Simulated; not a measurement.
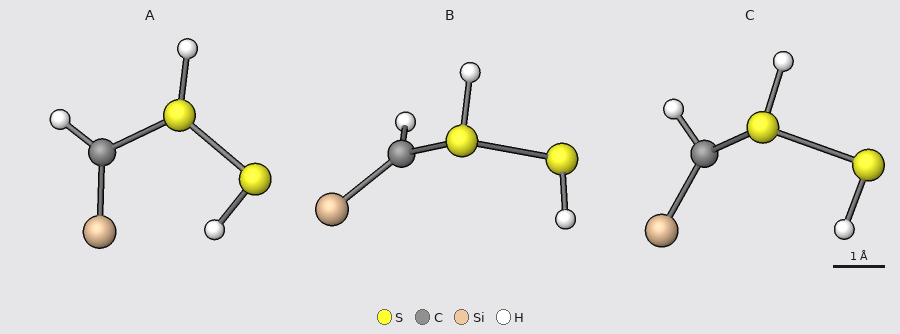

3 geometries from one relaxation of CH3S2Si (charge +1), in shuffled order. The picture is a ball-and-stick view, seen at a tilt.



The calculation used an electronic-structure code, RKS PBE-D4/def2-SVP. (force threshold 0.03 eV/Å; at most 250 steps)

Question: Put them in the order of the run, from the start to the converged end.

Answer: A, C, B. They are steps 0, 7, 17, at +67.1 kcal/mol, +14.3 kcal/mol relative to the last. Over 17 geometry steps the energy falls by 67.1 kcal/mol. The largest force component goes from 4.5 to 0.012 eV/Å. The largest move after the best rigid fit is that of the Si atom, 1.44 Å. By element the largest moves are Si 1.44 Å, H 1.12 Å, S 0.83 Å, C 0.03 Å. Among the contacts that change: C–Si 1.603 → 1.772 Å, S–S 2.020 → 2.159 Å, C–S 1.859 → 1.728 Å, C–H 1.092 → 1.114 Å. Among the angles between lasting bonds that change: S–S–H 119.0° → 92.8°, C–S–H 123.9° → 102.5°, S–C–Si 118.5° → 129.3°. Cost: 28 s on 2 threads of Arm Neoverse V1, on a shared host.
